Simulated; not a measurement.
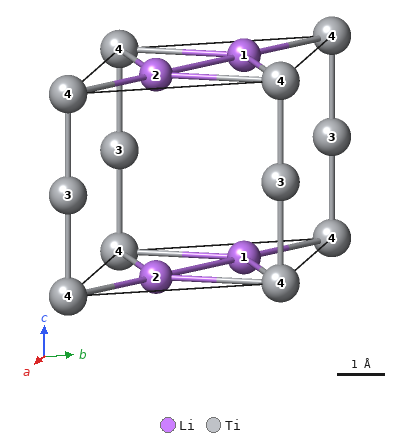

*The input geometry (ball-and-stick view of the cell of the calculation, seen slightly off an axis; atoms are numbered from 1 in the order of the input).*

**LiTi: single-point calculation**

The run: single-point calculation of LiTi (P6/mmm, 4 atoms in the cell). Method and program: DFT, PBE, plane waves, PAW, no spin polarisation.

The structure was made by a generator, so it may or may not be a known phase. Figures and captions count atoms from 1; the log counts them from 0 in places.

## The input
```yaml
crystal:
  lattice:
    - [4.8045216697, 0.0, 0.0]
    - [-2.4022608349, 4.160837819, 0.0]
    - [0.0, 0.0, 4.4834818202]
  atoms:
    - { symbol: Li, position: [0.3333333333, 0.6666666667, 0.0] }
    - { symbol: Li, position: [0.6666666667, 0.3333333333, 0.0] }
    - { symbol: Ti, position: [0.0, 0.0, 0.5] }
    - { symbol: Ti, position: [0.0, 0.0, 0.0] }
basis:
  ecutwfc: 420
kpoints:
  mp_grid: { grid: [12, 12, 10] }
hamiltonian:
  xc: pbe
scf:
  occupations: { method: gaussian, width: 0.1 }
  algorithm: direct_min
  initial_density: { chi_scale: 0.3 }
output:
  forces: true
  eigenvalues: true
  stress: true
```

Run on 1 thread of Arm Neoverse V2, 24 GiB of memory available, shared host.

Command:
```bash
dft run input.yaml --threads 1 --pin off --max-ram 2560MiB --backend cpu --events-out ev --progress --plain --runs-dir out
```

## Log
```
Engine: dft, aarch64-unknown-linux-gnu
Pseudopotentials: kind: paw
Pseudopotential: Li, paw, valence charge 3, recommended cutoff 420 eV (normal), Li.paw
Pseudopotential: Ti, paw, valence charge 12, recommended cutoff 420 eV (normal), Ti.paw
Functional definition: PBE
  parameter kappa = 0.804
  parameter beta = 0.06672455060314922
  exchange = pbe_x(kappa = kappa, mu = beta*pi^2/3)
  correlation = pbe_c(beta = beta)
Crystal: 4 atoms, lattice volume = 89.629 Å³
Basis set: ecut = 420 eV, 1707 PW (Γ), exchange–correlation on 72×72×60 points (8 copies of the dense FFT grid, shifted against one another)
Bands: 19, of which v1, the nominal top of the filled ones, is band 15 counted from 1 (14 counted from 0)
Symmetry: 24 space group operations
Space group: P6/mmm (ITA 191), of the structure as read, at distance tolerance 4.5e-5 Å
k-points: 114 of 1440
Non-local potential: Li, projectors of the file, l = 0: 3, l = 1: 2, l = 2: 1
Non-local potential: Ti, projectors of the file, l = 0: 3, l = 1: 2, l = 2: 3, l = 3: 1
PAW form: soft (Blöchl's): semilocal exchange-correlation on the pseudo side does not see the compensation charge
PAW one-centre angular grid: Li, 110 points (default); XC on 64 Gauss nodes
PAW one-centre angular grid: Ti, 590 points (default); XC on 64 Gauss nodes
Initial density: superposition of atomic densities (chi_scale 0.3, normalization cell, long waves kept (reshape's long-wave potential 0.00 eV rms))
Initial wavefunctions: pseudopotential atomic-orbital guess
Functional: x = pbe(κ = 0.804, μ = 0.2195149727645171), c = pbe(β = 0.06672455060314922)
iter 1 solved again at ethr=3.24e-2 eV; its pass at ethr=1.00e-1 eV (dr2=9.72e0 eV) is discarded
SCF iter   1: F=—  HF=-5406.049176 eV  |F-HF|=—  |Δ(HF+E_count)|=         —  Δρ=7.29e-2  dr2=9.59e0  ethr=3.24e-2  ⟨swp⟩=2.8  Hψ=10604  notcnv=0
preconditioner: auto → Kerker (q_TF=auto, 2.273 Å⁻¹)  [metal: Δε(μ)=0.007 eV  Ē_g=2.284 eV  σ=0.100 eV  W_gap=0.04  n_scr=20 (ndim 8)  ℏωp=12.4 eV  f_vac=0.000  D(μ)=4.45/eV (n_scr^D=40)]
SCF iter   2: F=—  HF=-5404.611509 eV  |F-HF|=—  |Δ(HF+E_count)|=    1.44e0  Δρ=2.82e-2  dr2=9.89e-1  ethr=3.20e-2  ⟨swp⟩=5.2  Hψ=5510  notcnv=1  defer=2
iter 3 solved again at ethr=1.94e-4 eV; its pass at ethr=3.30e-3 eV (dr2=5.81e-2 eV) is discarded
SCF iter   3: F=—  HF=-5404.510937 eV  |F-HF|=—  |Δ(HF+E_count)|=   1.01e-1  Δρ=7.15e-3  dr2=7.61e-2  ethr=1.94e-4  ⟨swp⟩=5.9  Hψ=11463  notcnv=2  defer=47
eigensolver tolerance schedule calibrated: the retry pair's looser diagonalisation under-reported the residual by θ = 0.24 (0.19/decade); ethr = c·dr2/N_el runs at the constant in force after the calibration composes with the one it found (an armed cap, an earlier calibration), c = 2.7e-2
SCF iter   4: F=—  HF=-5404.502084 eV  |F-HF|=—  |Δ(HF+E_count)|=   8.85e-3  Δρ=3.74e-3  dr2=1.94e-2  ethr=6.87e-5  ⟨swp⟩=5.7  Hψ=6304  notcnv=0  defer=32
SCF iter   5: F=—  HF=-5404.499515 eV  |F-HF|=—  |Δ(HF+E_count)|=   2.57e-3  Δρ=3.12e-4  dr2=8.57e-5  ethr=1.75e-5  ⟨swp⟩=3.5  Hψ=4611  notcnv=0  defer=20
SCF iter   6: F=—  HF=-5404.499515 eV  |F-HF|=—  |Δ(HF+E_count)|=   2.84e-7  Δρ=4.74e-5  dr2=4.26e-6  ethr=7.74e-8  ⟨swp⟩=6.2  Hψ=6532  notcnv=0  defer=1
SCF iter   7: F=—  HF=-5404.499515 eV  |F-HF|=—  |Δ(HF+E_count)|=   2.84e-7  Δρ=2.11e-5  dr2=5.86e-7  ethr=3.85e-9  ⟨swp⟩=5.7  Hψ=5434  notcnv=0  defer=1
SCF iter   8: F=-5404.499515 eV  HF=-5404.499515 eV  |F-HF|=1.45e-8  |Δ(HF+E_count)|=   6.62e-8  Δρ=4.84e-6  dr2=1.56e-8  ethr=5.29e-10  ⟨swp⟩=4.1  Hψ=4925  notcnv=0  defer=2
the search or the solves at the SCF's close seem to have found levels that the self-consistency loop had missed (the run counts 2). By its estimate they hold under 1e-12 electrons; where the run keeps them, the occupations were computed again with them
SCF 1 converged in 8 iterations: F = -5404.499515 eV  dr2 = 1.56e-8
  Residual-converged pass: ⟨swp⟩=4.0  Hψ=5397  notcnv=0  max |occ|·‖R‖ = 6.5e-6 eV (tolerance 6.7e-6 eV)  dr2=2.36e-8  dr2_onsite=4.26e-9  max |Δocc| = 7.0e-9
  greatest PAW one-centre occupation: 1.000 electrons in one spin orbital (limit 2), on the Li atom at site 1 (counted from 0), in its partial waves of l = 0
```

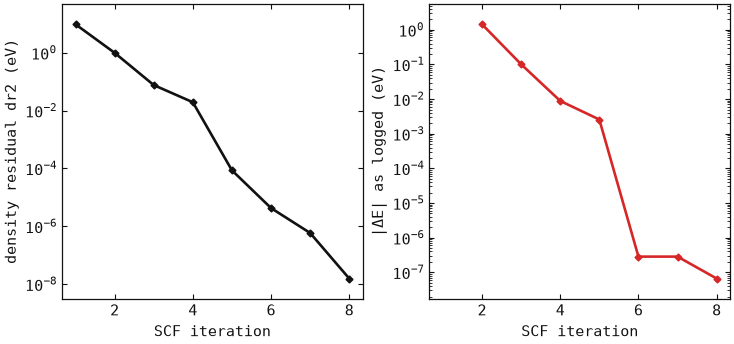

*Convergence of the self-consistent field: density residual dr2 and size of the energy change against the SCF iteration.*

The residual falls at every step.

```
SCF converged after 8 iterations
Stability not checked: this state was not tested for a lower state beside it, because a direct minimisation reached the state, and no test of it is asked (direct_minimisation; see scf.lower_state_search)
Free energy (F): -5404.499515 eV
Harris-Foulkes:  -5404.499515 eV  (|F-HF|=1.45e-8)
Internal energy: -5404.473131 eV  (E = F + TS)
E sigma→0 (E₀):  -5404.486323 eV
Entropy (-TS):   -0.026384 eV (-6.596 meV/atom)
Fermi energy:    4.696460 eV
--- Per-component energies (eV) ---
  E_band       = -670.288429
  E_kinetic    = 592.502944
  E_local      = -3163.678791  (includes V_loc(G=0)·N_el)
  E_nonlocal   = -42.266471
  E_hartree    = 1292.247177
  E_xc         = -212.937503
  E_vxc        = -266.937036  (∫ρ·V_xc dr)
  E_paw        = -2141.860681  (= ΣΔE_a)
  E_vpaw       = -374.404187  (= ΣTr[D̂ρ^β])
  E_aug_tail   = 0.000286  (compensation charges beyond the density's cutoff)
  E_ewald      = -1728.480092
  E_smearing   = -0.026384  (= −TS)
  E_closure    = 0.000000  (closes the sum)
  Σ components = -5404.499515   (vs F -5404.499515, Δ=0.00e0)
--- Forces (eV/Å), atoms counted from 1 ---
  atom   1  Li     0.00000000    -0.00000000     0.00000000
  atom   2  Li    -0.00000000     0.00000000     0.00000000
  atom   3  Ti     0.00000000     0.00000000     0.00000000
  atom   4  Ti     0.00000000     0.00000000     0.00000000
  max |Σ_I F_I| component: 2.31e-18 eV/Å
--- Stress (GPa, compression-positive) ---
        0.008193       0.000000       0.000000
        0.000000       0.008193       0.000000
        0.000000       0.000000      -0.009594
  P = ⅓ Tr σ = 0.0023 GPa (0.023 kbar)
--- Band table (eV; the first three rows and the last of 114) ---
  k-point 0: bands = ["-52.0204", "-51.3419", "-40.8777", "-40.8501", "-29.2082", "-28.4002", "-28.4002", "-27.8495", "-27.8495", "-26.3802", "0.8713", "3.3213", "3.6323", "3.6323", "4.2172", "4.2172", "6.6100", "6.6100", "7.0595"]
  k-point 1: bands = ["-52.0091", "-51.3549", "-40.8777", "-40.8501", "-29.1452", "-28.3936", "-28.3936", "-27.8567", "-27.8567", "-26.4567", "0.9515", "3.4699", "3.7104", "3.7104", "4.2598", "4.2598", "6.0814", "6.5464", "6.5464"]
  k-point 2: bands = ["-51.9770", "-51.3912", "-40.8777", "-40.8501", "-28.9612", "-28.3754", "-28.3754", "-27.8766", "-27.8766", "-26.6756", "1.1837", "3.9079", "3.9407", "3.9407", "4.3838", "4.3838", "5.1019", "6.3677", "6.3677"]
  k-point 113: bands = ["-51.8639", "-51.5151", "-40.8640", "-40.8640", "-28.3202", "-28.3202", "-27.9604", "-27.9378", "-27.9378", "-27.7659", "4.0493", "4.0493", "4.0882", "4.2901", "4.2901", "5.8174", "5.8263", "5.8263", "5.9386"]
```

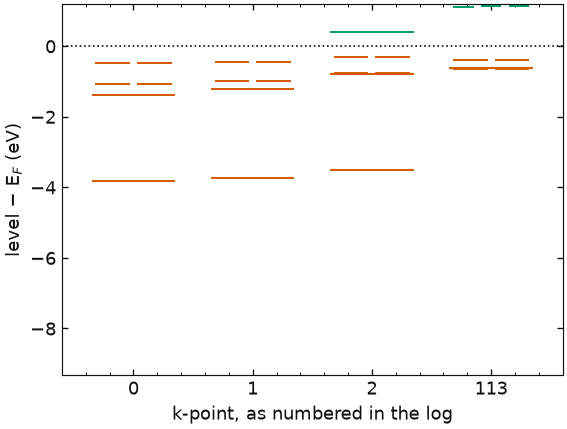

*Kohn–Sham levels near the Fermi level (dotted) at the few k-points that the log prints; levels within 0.02 eV of each other stand side by side.*

The system is metallic on the full mesh.

## Summary

- outcome: converged
- space group (tolerance 0.01 Å): P6/mmm (191)
- electrons treated: 30
- free energy: −5404.4995 eV
- Fermi energy: 4.696 eV
- gap on the k-point mesh: none (metallic)
- pressure: 0.00 GPa
- largest force (length of the vector): under 0.001 eV/Å
- wall time: 55 s
- peak memory: 0.62 GiB

## Remarks

Settings chosen away from the usual ones: scf.algorithm set to direct_min; scf.initial_density.chi_scale set to 0.3.
